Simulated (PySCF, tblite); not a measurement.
# BeH2: changes of charge

Aim: compute the changes of charge of BeH2 (`[H][Be][H]`).

Computed with tblite 0.8.0 and PySCF 2.14.0 and routines of our own; the level stands in each step. Atoms count from 0.

## 1. The system as given

3 atoms, charge 0, multiplicity 1; geometry from: start built from the parent or by distance geometry.

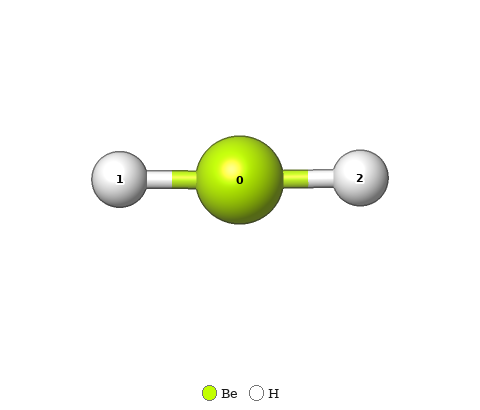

The starting geometry (beryllium green, hydrogen white); sticks join atoms by distance alone.

## 2. Relaxing the molecule with GFN2-xTB

The job: settings as JSON, then the geometry in Å.

```
{"job": {"kind": "relax", "xc": "GFN2-xTB", "basis": "xTB"}, "charge": 0, "multiplicity": 1}
Be     0.015400    -0.006600    -0.005300
H     -0.028900    -0.014100     1.256100
H      0.036500     0.015600    -1.275900
```

Launch:

```
OMP_NUM_THREADS=1 python redox_run.py task.json out
```

This one command runs all jobs of the session in turn.

The program printed:

```text
step      E/eV     max force
  0     -46.71402    0.254
  1     -46.71518    0.172
  2     -46.71653    0.072
  3     -46.71667    0.048
  4     -46.71673    0.016
  5     -46.71673    0.014
  6     -46.71674    0.018
  7     -46.71676    0.025
  8     -46.71679    0.026
  9     -46.71680    0.015
 10     -46.71681    0.003
```

Relaxation path:

| step | energy from step 0 (eV) | largest force (eV/Å) |
| --- | --- | --- |
| 0 | 0.0000 | 0.2541 |
| 1 | -0.0012 | 0.1721 |
| 2 | -0.0025 | 0.0715 |
| 3 | -0.0027 | 0.0476 |
| 4 | -0.0027 | 0.0160 |
| 5 | -0.0027 | 0.0140 |
| 6 | -0.0027 | 0.0178 |
| 7 | -0.0027 | 0.0255 |
| 8 | -0.0028 | 0.0263 |
| 9 | -0.0028 | 0.0150 |
| 10 | -0.0028 | 0.0030 |

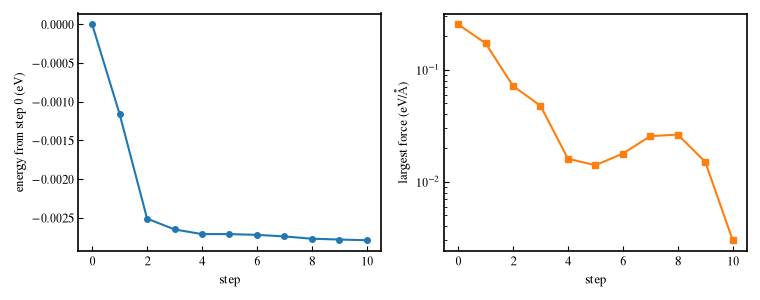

Energy and largest force along the relaxation.

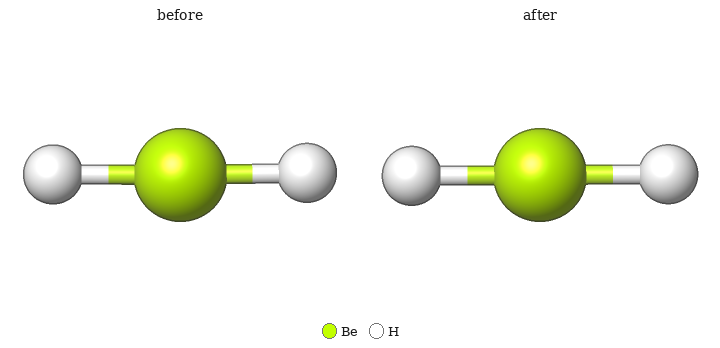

Before and after, at one scale.

Distances of close pairs at the start and the end, largest changes first:

| bond | before (Å) | after (Å) | change (Å) |
| --- | --- | --- | --- |
| Be0–H1 | 1.262 | 1.279 | +0.017 |
| Be0–H2 | 1.271 | 1.279 | +0.008 |

The final coordinates are the input of the step that follows.

## 3. Harmonic vibrations with GFN2-xTB

The job: settings as JSON, then the geometry in Å.

```
{"job": {"kind": "ir", "xc": "GFN2-xTB", "basis": "xTB"}, "charge": 0, "multiplicity": 1}
Be     0.007459    -0.001571    -0.008294
H     -0.025277    -0.016774     1.270397
H      0.040790     0.013269    -1.287219
```

The program printed:

```text
mode    cm-1     km/mol
  1     458.8    935.13
  2     459.1    934.83
  3    1962.6      0.01
  4    2116.6    407.83
ZPE 29.890  H(298)-E 39.915  G(298)-E -13.331 kJ/mol  S 178.59 J/(mol K)
```

Which atoms move in the most intense modes:

| cm⁻¹ | km/mol | atoms |
| --- | --- | --- |
| 459 | 935.1 | H1 41 %, H2 41 %, Be0 18 % |
| 459 | 934.8 | H1 41 %, H2 41 %, Be0 18 % |
| 2117 | 407.8 | H1 41 %, H2 40 %, Be0 18 % |

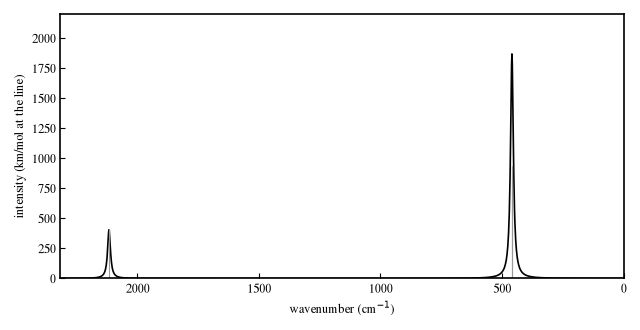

The infrared spectrum from these modes, unscaled. Lines are broadened to a width of 14 cm⁻¹ (Lorentzian).

## 4. Relaxing the molecule at BP86-D3(BJ)/def2-SVP

The job: settings as JSON, then the geometry in Å.

```
{"job": {"xc": "BP86", "basis": "def2-SVP", "d3": "d3bj", "grid": 1, "kind": "geom"}, "charge": 0, "multiplicity": 1}
Be     0.007459    -0.001571    -0.008294
H     -0.025277    -0.016774     1.270397
H      0.040790     0.013269    -1.287219
```

The program printed:

```text
step   0  E = -15.88277261  max force = 0.021750
step   1  E = -15.88527164  max force = 0.003419
step   2  E = -15.88535038  max force = 0.000476
step   3  E = -15.88535184  max force = 0.000013
optimisation converged
```

Wall time 0.49 s (1 thread of Arm Neoverse V2, shared host).

Step by step:

| step | energy from step 0 (eV) | largest force component (eV/Å) |
| --- | --- | --- |
| 0 | 0.0000 | 1.1184 |
| 1 | -0.0680 | 0.1758 |
| 2 | -0.0701 | 0.0245 |
| 3 | -0.0702 | 0.0007 |

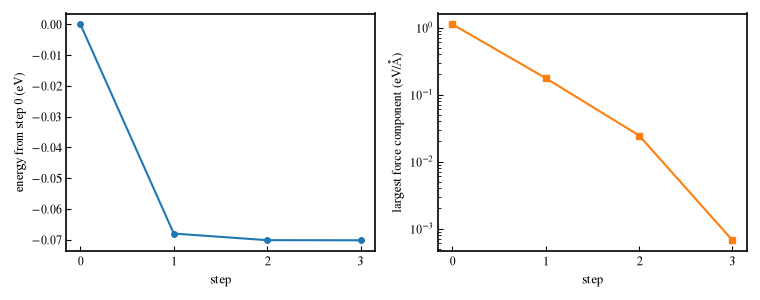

Energy and largest force along the relaxation.

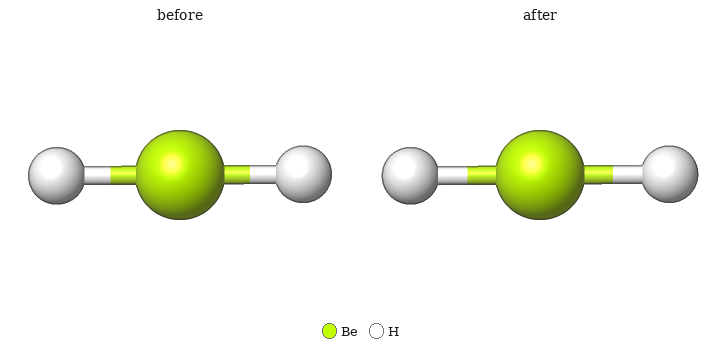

Before and after, at one scale.

Close pairs (by a distance rule), those that changed most:

| bond | before (Å) | after (Å) | change (Å) |
| --- | --- | --- | --- |
| Be0–H1 | 1.279 | 1.345 | +0.066 |
| Be0–H2 | 1.279 | 1.345 | +0.066 |

The next job starts from the end point, and lists it.

| at the end point | value |
| --- | --- |
| point group (found at 0.08 Å tolerance) | Dinfh |
| rotational constants (GHz, main isotopes) | 138.6, 138.6 |
| dipole moment (D) | 0.00 |

## 5. Single point (BeH₂): r2SCAN-D3(BJ)/ma-def2-SVP

Geometry: BP86-D3(BJ)/def2-SVP.

The job: settings as JSON, then the geometry in Å.

```
{"job": {"kind": "sp", "xc": "r2SCAN", "basis": "ma-def2-SVP", "d3": "d3bj", "grid": 3}, "charge": 0, "multiplicity": 1}
Be     0.007705    -0.001657    -0.008679
H     -0.026879    -0.017377     1.335962
H      0.042284     0.014066    -1.353321
```

The program printed:

```text
coarse grid: 10032 points
cycle   1  E = -15.8658042332  dE = -1.833e-01  |g| = 1.235e-01  |ddm| = 1.539e+00
cycle   2  E = -15.8718851833  dE = -6.081e-03  |g| = 4.204e-02  |ddm| = 2.288e-01
cycle   3  E = -15.8727742152  dE = -8.890e-04  |g| = 3.408e-03  |ddm| = 7.613e-02
cycle   4  E = -15.8727794601  dE = -5.245e-06  |g| = 3.108e-04  |ddm| = 7.949e-03
final grid: 33344 points
cycle   5  E = -15.8727447312  dE = -1.370e-07  |g| = 1.675e-04  |ddm| = 2.019e-03
cycle   6  E = -15.8727447422  dE = -1.104e-08  |g| = 6.158e-05  |ddm| = 5.168e-04
cycle   7  E = -15.8727447443  dE = -2.081e-09  |g| = 4.347e-06  |ddm| = 1.583e-04
converged SCF energy = -15.8727447443
```

It took 0.26 s on 1 thread of Arm Neoverse V2, shared host.

## 6. Single point (BeH₂+ (doublet)): r2SCAN-D3(BJ)/ma-def2-SVP

Geometry: BP86-D3(BJ)/def2-SVP, that of another charge or spin state.

The job: settings as JSON, then the geometry in Å.

```
{"job": {"kind": "sp", "xc": "r2SCAN", "basis": "ma-def2-SVP", "d3": "d3bj", "grid": 3}, "charge": 1, "multiplicity": 2}
Be     0.007705    -0.001657    -0.008679
H     -0.026879    -0.017377     1.335962
H      0.042284     0.014066    -1.353321
```

The program printed:

```text
final grid: 33344 points
cycle   1  E = -15.4457299238  dE = -6.040e-14  |g| = 2.819e-08  |ddm| = 3.627e-07
converged SCF energy = -15.4457299238
```

Run time: 1.3 s. Hardware: 1 thread of Arm Neoverse V2, shared host.

## 7. Optimising the geometry with GFN2-xTB

This step treats BeH2+ (doublet).

The job: settings as JSON, then the geometry in Å.

```
{"job": {"kind": "relax", "xc": "GFN2-xTB", "basis": "xTB"}, "charge": 1, "multiplicity": 2}
Be     0.023900    -0.007800    -0.014000
H     -0.037600    -0.008700     1.312900
H      0.059700     0.006500    -1.350100
```

The program printed:

```text
step      E/eV     max force
  0     -30.73670    0.254
  1     -30.73807    0.216
  2     -30.74286    0.071
  3     -30.74307    0.060
  4     -30.74318    0.032
  5     -30.74321    0.011
  6     -30.74322    0.008
```

Relaxation path:

| step | energy from step 0 (eV) | largest force (eV/Å) |
| --- | --- | --- |
| 0 | 0.0000 | 0.2542 |
| 1 | -0.0014 | 0.2162 |
| 2 | -0.0062 | 0.0706 |
| 3 | -0.0064 | 0.0598 |
| 4 | -0.0065 | 0.0316 |
| 5 | -0.0065 | 0.0114 |
| 6 | -0.0065 | 0.0083 |

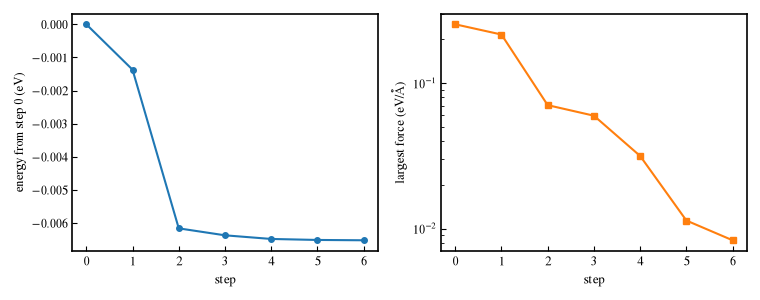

Energy and largest force along the relaxation.

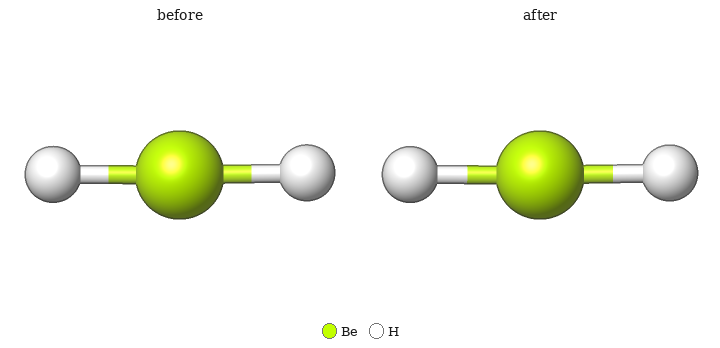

The geometry before (left) and after (right).

Distances of close pairs at the start and the end, largest changes first:

| bond | before (Å) | after (Å) | change (Å) |
| --- | --- | --- | --- |
| Be0–H1 | 1.328 | 1.363 | +0.034 |
| Be0–H2 | 1.337 | 1.363 | +0.026 |

The final coordinates are the input of the step that follows.

## 8. Vibrational analysis with GFN2-xTB

The job: settings as JSON, then the geometry in Å.

```
{"job": {"kind": "ir", "xc": "GFN2-xTB", "basis": "xTB"}, "charge": 1, "multiplicity": 2}
Be     0.023245    -0.007352    -0.016710
H     -0.038377    -0.009099     1.344552
H      0.061204     0.006407    -1.378986
```

The program printed:

```text
mode    cm-1     km/mol
  1     312.7    241.43
  2     314.0    240.86
  3    1337.1      0.10
  4    1512.8   2563.49
ZPE 20.794  H(298)-E 31.628  G(298)-E -25.131 kJ/mol  S 190.37 J/(mol K)
```

Which atoms move in the most intense modes:

| cm⁻¹ | km/mol | atoms |
| --- | --- | --- |
| 313 | 241.4 | H1 41 %, H2 41 %, Be0 18 % |
| 314 | 240.9 | H1 41 %, H2 41 %, Be0 18 % |
| 1337 | 0.1 | H2 50 %, H1 50 % |
| 1513 | 2563.5 | H1 41 %, H2 41 %, Be0 18 % |

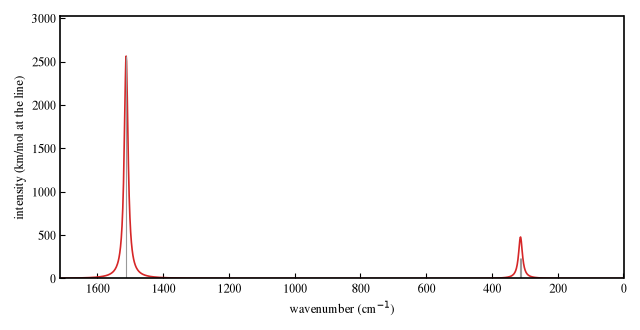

The infrared spectrum from these modes, unscaled. Lines are broadened to a width of 14 cm⁻¹ (Lorentzian).

## 9. Relaxing the molecule at BP86-D3(BJ)/def2-SVP

This step treats BeH2+ (doublet).

The job: settings as JSON, then the geometry in Å.

```
{"job": {"xc": "BP86", "basis": "def2-SVP", "d3": "d3bj", "grid": 1, "kind": "geom"}, "charge": 1, "multiplicity": 2}
Be     0.023245    -0.007352    -0.016710
H     -0.038377    -0.009099     1.344552
H      0.061204     0.006407    -1.378986
```

The program printed:

```text
step   0  E = -15.45661477  max force = 0.026058
step   1  E = -15.46170070  max force = 0.001694
step   2  E = -15.46173017  max force = 0.000393
step   3  E = -15.46173190  max force = 0.000045
optimisation converged
```

Run time: 0.51 s. Hardware: 1 thread of Arm Neoverse V2, shared host.

Along the way:

| step | energy from step 0 (eV) | largest force component (eV/Å) |
| --- | --- | --- |
| 0 | 0.0000 | 1.3400 |
| 1 | -0.1384 | 0.0871 |
| 2 | -0.1392 | 0.0202 |
| 3 | -0.1392 | 0.0023 |

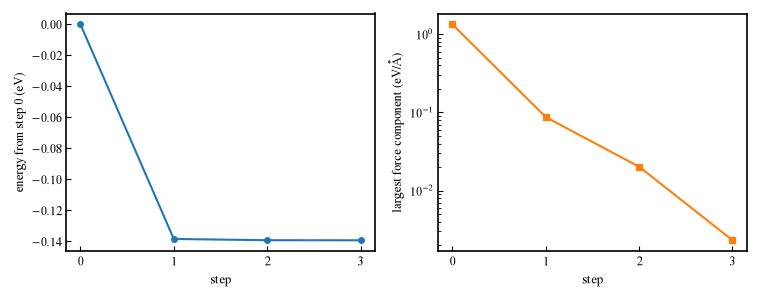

Energy and force, step by step.

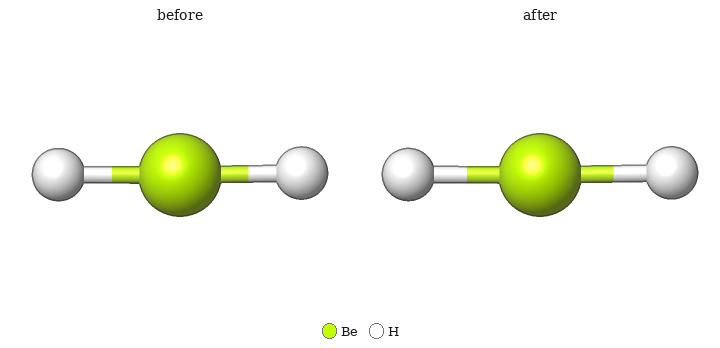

The geometry before (left) and after (right).

Distances of close pairs at the start and the end, largest changes first:

| bond | before (Å) | after (Å) | change (Å) |
| --- | --- | --- | --- |
| Be0–H1 | 1.363 | 1.476 | +0.113 |
| Be0–H2 | 1.363 | 1.476 | +0.113 |

The final coordinates are the input of the step that follows.

| at the end point | value |
| --- | --- |
| point group (found at 0.08 Å tolerance) | Dinfh |
| rotational constants (GHz, main isotopes) | 115.2, 115.2 |
| ⟨S²⟩ | 0.758 |

## 10. Single point (BeH₂): r2SCAN-D3(BJ)/ma-def2-SVP

Geometry: BP86-D3(BJ)/def2-SVP, that of another charge or spin state.

The job: settings as JSON, then the geometry in Å.

```
{"job": {"kind": "sp", "xc": "r2SCAN", "basis": "ma-def2-SVP", "d3": "d3bj", "grid": 3}, "charge": 0, "multiplicity": 1}
Be     0.024241    -0.007864    -0.016733
H     -0.043399    -0.009535     1.457278
H      0.065210     0.007348    -1.491651
```

The program printed:

```text
coarse grid: 10032 points
cycle   1  E = -15.8574019017  dE = -2.038e-01  |g| = 1.183e-01  |ddm| = 1.493e+00
cycle   2  E = -15.8626515395  dE = -5.250e-03  |g| = 5.097e-02  |ddm| = 2.445e-01
cycle   3  E = -15.8640881698  dE = -1.437e-03  |g| = 5.234e-03  |ddm| = 1.035e-01
cycle   4  E = -15.8641029722  dE = -1.480e-05  |g| = 3.489e-04  |ddm| = 1.213e-02
cycle   5  E = -15.8641030381  dE = -6.582e-08  |g| = 1.152e-05  |ddm| = 7.646e-04
final grid: 33344 points
cycle   6  E = -15.8640683354  dE = -4.469e-08  |g| = 1.032e-04  |ddm| = 1.200e-03
cycle   7  E = -15.8640683393  dE = -3.921e-09  |g| = 5.439e-05  |ddm| = 3.146e-04
converged SCF energy = -15.8640683393
```

It took 0.24 s on 1 thread of Arm Neoverse V2, shared host.

## 11. Single point (BeH2+ (doublet)): r2SCAN-D3(BJ)/ma-def2-SVP

Geometry: BP86-D3(BJ)/def2-SVP.

The job: settings as JSON, then the geometry in Å.

```
{"job": {"kind": "sp", "xc": "r2SCAN", "basis": "ma-def2-SVP", "d3": "d3bj", "grid": 3}, "charge": 1, "multiplicity": 2}
Be     0.024241    -0.007864    -0.016733
H     -0.043399    -0.009535     1.457278
H      0.065210     0.007348    -1.491651
```

The program printed:

```text
final grid: 33344 points
cycle   1  E = -15.4522492263  dE = -7.251e-12  |g| = 1.301e-06  |ddm| = 1.006e-05
converged SCF energy = -15.4522492263
```

Run time: 1.2 s. Hardware: 1 thread of Arm Neoverse V2, shared host.

## 12. Single point (BeH₂): r2SCAN-D3(BJ)/ma-def2-SVP in acetonitrile

Geometry: BP86-D3(BJ)/def2-SVP.

The job: settings as JSON, then the geometry in Å.

```
{"job": {"kind": "sp", "xc": "r2SCAN", "basis": "ma-def2-SVP", "d3": "d3bj", "grid": 3, "solvent": "acetonitrile"}, "charge": 0, "multiplicity": 1}
Be     0.007705    -0.001657    -0.008679
H     -0.026879    -0.017377     1.335962
H      0.042284     0.014066    -1.353321
```

The program printed:

```text
final grid: 33344 points
cycle   1  E = -15.8800438368  dE = -9.049e-04  |g| = 1.134e-02  |ddm| = 1.558e-01
cycle   2  E = -15.8800949326  dE = -5.110e-05  |g| = 2.618e-03  |ddm| = 3.088e-02
cycle   3  E = -15.8800989126  dE = -3.980e-06  |g| = 3.011e-04  |ddm| = 6.883e-03
cycle   4  E = -15.8800989538  dE = -4.126e-08  |g| = 2.142e-05  |ddm| = 1.283e-03
cycle   5  E = -15.8800989541  dE = -2.823e-10  |g| = 1.800e-06  |ddm| = 4.835e-05
converged SCF energy = -15.8800989541
```

Run time: 0.25 s. Hardware: 1 thread of Arm Neoverse V2, shared host.

## 13. Single point (BeH2+ (doublet)): r2SCAN-D3(BJ)/ma-def2-SVP in acetonitrile

Geometry: BP86-D3(BJ)/def2-SVP.

The job: settings as JSON, then the geometry in Å.

```
{"job": {"kind": "sp", "xc": "r2SCAN", "basis": "ma-def2-SVP", "d3": "d3bj", "grid": 3, "solvent": "acetonitrile"}, "charge": 1, "multiplicity": 2}
Be     0.024241    -0.007864    -0.016733
H     -0.043399    -0.009535     1.457278
H      0.065210     0.007348    -1.491651
```

The program printed:

```text
final grid: 33344 points
cycle   1  E = -15.5856796152  dE = -9.707e-04  |g| = 4.997e-03  |ddm| = 9.860e-02
cycle   2  E = -15.5857045465  dE = -2.493e-05  |g| = 9.514e-04  |ddm| = 1.286e-02
cycle   3  E = -15.5857058680  dE = -1.321e-06  |g| = 2.009e-04  |ddm| = 2.903e-03
cycle   4  E = -15.5857059574  dE = -8.945e-08  |g| = 4.418e-05  |ddm| = 7.502e-04
cycle   5  E = -15.5857059627  dE = -5.257e-09  |g| = 2.285e-05  |ddm| = 2.696e-04
converged SCF energy = -15.5857059627
```

Run time: 0.41 s. Hardware: 1 thread of Arm Neoverse V2, shared host.

## 14. Single point (BeH2): r2SCAN-D3(BJ)/ma-def2-SVP in tetrahydrofuran

Geometry: BP86-D3(BJ)/def2-SVP.

The job: settings as JSON, then the geometry in Å.

```
{"job": {"kind": "sp", "xc": "r2SCAN", "basis": "ma-def2-SVP", "d3": "d3bj", "grid": 3, "solvent": "tetrahydrofuran"}, "charge": 0, "multiplicity": 1}
Be     0.007705    -0.001657    -0.008679
H     -0.026879    -0.017377     1.335962
H      0.042284     0.014066    -1.353321
```

The program printed:

```text
final grid: 33344 points
cycle   1  E = -15.8788149865  dE = -6.364e-04  |g| = 1.018e-02  |ddm| = 1.330e-01
cycle   2  E = -15.8788563102  dE = -4.132e-05  |g| = 2.624e-03  |ddm| = 2.704e-02
cycle   3  E = -15.8788601875  dE = -3.877e-06  |g| = 2.404e-04  |ddm| = 6.608e-03
cycle   4  E = -15.8788602133  dE = -2.582e-08  |g| = 1.734e-05  |ddm| = 9.735e-04
cycle   5  E = -15.8788602135  dE = -1.839e-10  |g| = 1.473e-06  |ddm| = 3.829e-05
converged SCF energy = -15.8788602135
```

Run time: 0.24 s. Hardware: 1 thread of Arm Neoverse V2, shared host.

## 15. Single point (BeH₂+ (doublet)): r2SCAN-D3(BJ)/ma-def2-SVP in tetrahydrofuran

Geometry: BP86-D3(BJ)/def2-SVP.

The job: settings as JSON, then the geometry in Å.

```
{"job": {"kind": "sp", "xc": "r2SCAN", "basis": "ma-def2-SVP", "d3": "d3bj", "grid": 3, "solvent": "tetrahydrofuran"}, "charge": 1, "multiplicity": 2}
Be     0.024241    -0.007864    -0.016733
H     -0.043399    -0.009535     1.457278
H      0.065210     0.007348    -1.491651
```

The program printed:

```text
final grid: 33344 points
cycle   1  E = -15.5709094189  dE = -7.145e-04  |g| = 4.514e-03  |ddm| = 8.550e-02
cycle   2  E = -15.5709301844  dE = -2.077e-05  |g| = 9.526e-04  |ddm| = 1.153e-02
cycle   3  E = -15.5709314353  dE = -1.251e-06  |g| = 1.826e-04  |ddm| = 2.870e-03
cycle   4  E = -15.5709314985  dE = -6.317e-08  |g| = 8.009e-05  |ddm| = 6.989e-04
cycle   5  E = -15.5709315045  dE = -5.984e-09  |g| = 6.266e-05  |ddm| = 3.149e-04
converged SCF energy = -15.5709315045
```

It took 0.4 s on 1 thread of Arm Neoverse V2, shared host.

(Part 1 of 2 ends here.)
